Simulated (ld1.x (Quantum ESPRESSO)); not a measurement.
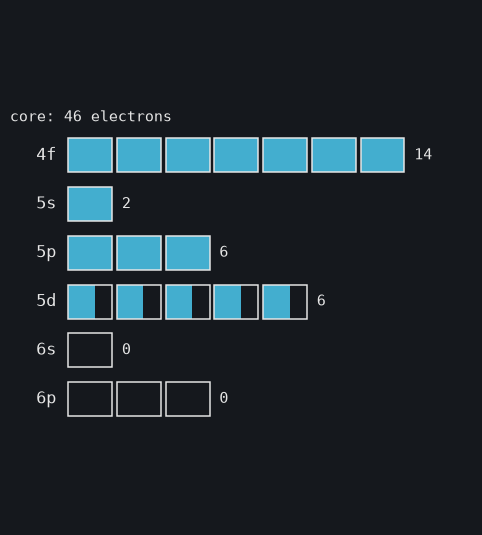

Fig. 1: The valence shells of the reference configuration: a box for each of the 2l + 1 orbitals, shaded by the share of the shell that is filled, with the electron count at the right.

Pseudopotential generation, with input and output: Os

Osmium (Os, Z = 76), core [Kr] 4d10, reference valence 4f14 5s2 5p6 5d6 6s0 6p0 (an ion of charge +2), valence charge 30. Level asked for: RRKJ potential, PBEsol, non-relativistic, made with ld1.x (Quantum ESPRESSO) 7.5.

### Input file
```
 &input
   title='Os', zed=76., rel=0, dft='PBESOL', iswitch=3,
   config='[Xe] 4f14 5d6 6s0 6p0',
   nld=4, rlderiv=2.00, eminld=-9.0, emaxld=5.0, deld=0.04
 /
 &inputp
   pseudotype=2, tm=.false., rho0=0.001, lloc=-1, rcloc=1.70,
   nlcc=.false.,
   file_pseudopw='Os.UPF', file_wfcaegen='ae.wfc', file_wfcncgen='nc.wfc', file_beta='beta', file_chi='chi'
 /
4
5S  1  0   2.00   0.00  1.85  1.85  0.0
5P  2  1   6.00   0.00  1.35  1.35  0.0
5D  3  2   6.00   0.00  1.85  1.85  0.0
4F  4  3  14.00   0.00  0.80  0.80  0.0
 &test
   configts(1)='4f14 5s2 5p6 5d6 6s0 6p0'
 /
```

Launched with:
```bash
ld1.x < Os.in > Os.out
```

### Log
```
     Program LD1 v.7.5
     --------------------------- All-electron run ----------------------------

     Os

     atomic number is 76.00
     dft =PBESOL   lsd =0 sic =0 latt =0  beta=0.20 tr2=1.0E-14
     Exchange-correlation= PBESOL
                           (   1   4  10   8   0   0   0)
     mesh =1275 r(mesh) =  98.91557 a.u. xmin = -7.00 dx = 0.01250
     1 Ry =  13.60569312 eV

     n l     nl                  e(Ry)          e(Ha)          e(eV)
     1 0     1S 1( 2.00)     -4953.6821     -2476.8410    -67398.2781
     2 0     2S 1( 2.00)      -820.4675      -410.2338    -11163.0292
     2 1     2P 1( 6.00)      -787.5499      -393.7750    -10715.1628
     3 0     3S 1( 2.00)      -190.2375       -95.1187     -2588.3126
     3 1     3P 1( 6.00)      -174.8594       -87.4297     -2379.0837
     4 0     4S 1( 2.00)       -39.9481       -19.9740      -543.5213
     4 1     4P 1( 6.00)       -33.4399       -16.7200      -454.9734
     3 2     3D 1(10.00)      -146.1564       -73.0782     -1988.5586
     5 0     5S 1( 2.00)        -6.6465        -3.3232       -90.4296
     5 1     5P 1( 6.00)        -4.6852        -2.3426       -63.7457
     4 2     4D 1(10.00)       -21.5298       -10.7649      -292.9276
     4 3     4F 1(14.00)        -5.8017        -2.9008       -78.9359
     5 2     5D 1( 6.00)        -1.7373        -0.8686       -23.6369
     6 0     6S 1( 0.00)        -1.3365        -0.6682       -18.1840
     6 1     6P 1( 0.00)        -0.9548        -0.4774       -12.9901

     final scf error:  9.2E-15 reached in  32 iterations

     Etot =  -32578.504460 Ry,  -16289.252230 Ha, -443253.134087 eV

     Ekin =   32569.520249 Ry,   16284.760124 Ha,  443130.897669 eV
     Encl =  -77502.254892 Ry,  -38751.127446 Ha,-1054471.896406 eV
     Eh   =   12985.931249 Ry,    6492.965625 Ha,  176682.595492 eV
     Exc  =    -631.701065 Ry,    -315.850533 Ha,   -8594.730841 eV

     normalization and overlap integrals

     s(1S/1S) =  1.000000  <r> =   0.0199  <r2> =    0.0005  r(max) =   0.0132
     s(2S/2S) =  1.000000  <r> =   0.0841  <r2> =    0.0083  r(max) =   0.0720
     s(2P/2P) =  1.000000  <r> =   0.0711  <r2> =    0.0061  r(max) =   0.0561
     s(3S/3S) =  1.000000  <r> =   0.2131  <r2> =    0.0517  r(max) =   0.1982
     s(3P/3P) =  1.000000  <r> =   0.2032  <r2> =    0.0477  r(max) =   0.1862
     s(4S/4S) =  1.000000  <r> =   0.4729  <r2> =    0.2520  r(max) =   0.4412
     s(4P/4P) =  1.000000  <r> =   0.4787  <r2> =    0.2601  r(max) =   0.4412
     s(3D/3D) =  1.000000  <r> =   0.1779  <r2> =    0.0370  r(max) =   0.1469
     s(5S/5S) =  1.000000  <r> =   1.1064  <r2> =    1.3740  r(max) =   1.0068
     s(5P/5P) =  1.000000  <r> =   1.2137  <r2> =    1.6662  r(max) =   1.0717
     s(4D/4D) =  1.000000  <r> =   0.4915  <r2> =    0.2792  r(max) =   0.4357
     s(4F/4F) =  1.000000  <r> =   0.5414  <r2> =    0.3591  r(max) =   0.3992
     s(5D/5D) =  1.000000  <r> =   1.6649  <r2> =    3.2423  r(max) =   1.3255
     s(6S/6S) =  1.000000  <r> =   2.8748  <r2> =    9.2562  r(max) =   2.5390
     s(6P/6P) =  1.000000  <r> =   3.4277  <r2> =   13.1905  r(max) =   3.0246

     ------------------------ End of All-electron run ------------------------

     --------------------- Generating NC pseudopotential ---------------------

      Generating local potential from pseudized AE potential:
      Matching radius rcloc =   1.7000

      Local pseudo, rcloc= 1.681 Estimated cut-off energy=     8.50 Ry

      Wfc   5S  rcut= 1.858  Estimated cut-off energy=       16.27 Ry
      Using 4 Bessel functions for this wfc, rho(0) = 0.001
      This function has    0 nodes for 0 < r <    1.858

      Wfc   5P  rcut= 1.342  Estimated cut-off energy=       99.03 Ry
     l=   1 Node at 0.11875018
      This function has    1 nodes for 0 < r <    1.342

 %%%%%%%%%%%%%%%%%%%%%%%%%%%%%%%%%%%%%%%%%%%%%%%%%%%%%%%%%%%%%%%%%%%%%%%%%%%%%%
     Error in routine compute_phi (1):
     phi has nodes before r_c
 %%%%%%%%%%%%%%%%%%%%%%%%%%%%%%%%%%%%%%%%%%%%%%%%%%%%%%%%%%%%%%%%%%%%%%%%%%%%%%

     stopping ...
```

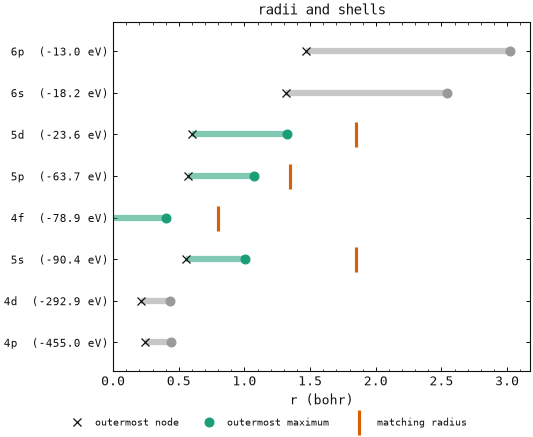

Fig. 2: Outer shells of the all-electron reference atom: each bar runs from the outermost node (or the nucleus) to the outermost maximum of u(r); the tick is the radius chosen for the pseudo-wave. Shells without a tick have no pseudo-wave of their own. Levels, nodes and maxima are from ld1.x, non-relativistic.

- Radii against the shells: 5s: 1.85 bohr, outside the maximum; 4f: 0.80 bohr, outside the maximum; 5p: 1.35 bohr, outside the maximum; 5d: 1.85 bohr, outside the maximum.

### Outcome

| quantity | value |
| --- | --- |
| outcome | ended with an error |
| hardware | 1 CPU thread, shared host |

### Diagnosis

The generator stopped with the message “compute_phi: phi has nodes before r_c”. In words: the RRKJ expansion in Bessel functions gave a pseudo-wave with a node inside its radius.

Cost: the calculation behind this lasted 0.1 s of wall time on one thread (processor not recorded).
